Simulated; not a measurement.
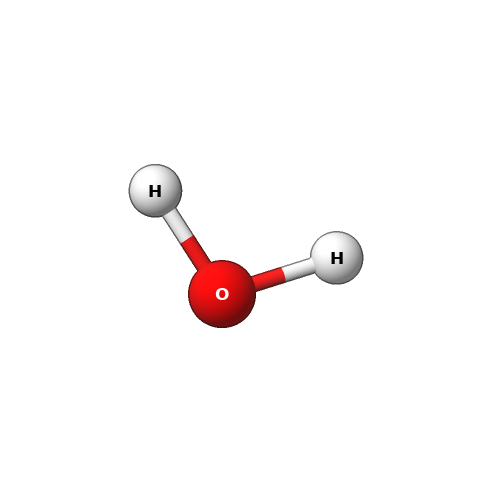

Source: calculation with the program.

Rendered structure (ball-and-stick style).

Count the atoms of each element.

H2O, 3 atoms: 2 hydrogen and 1 oxygen.

Give the symmetry (Schoenflies symbol).

C2v.

How many bonds of each kind are drawn?

2 O–H. Sticks follow a distance rule.

Timing: the PBE0-D4/def2-TZVP relaxation behind this (3 atoms in its input) took 0.45 s of wall time on 2 threads of AMD EPYC 9R45. The host was shared, and the program was a development build.
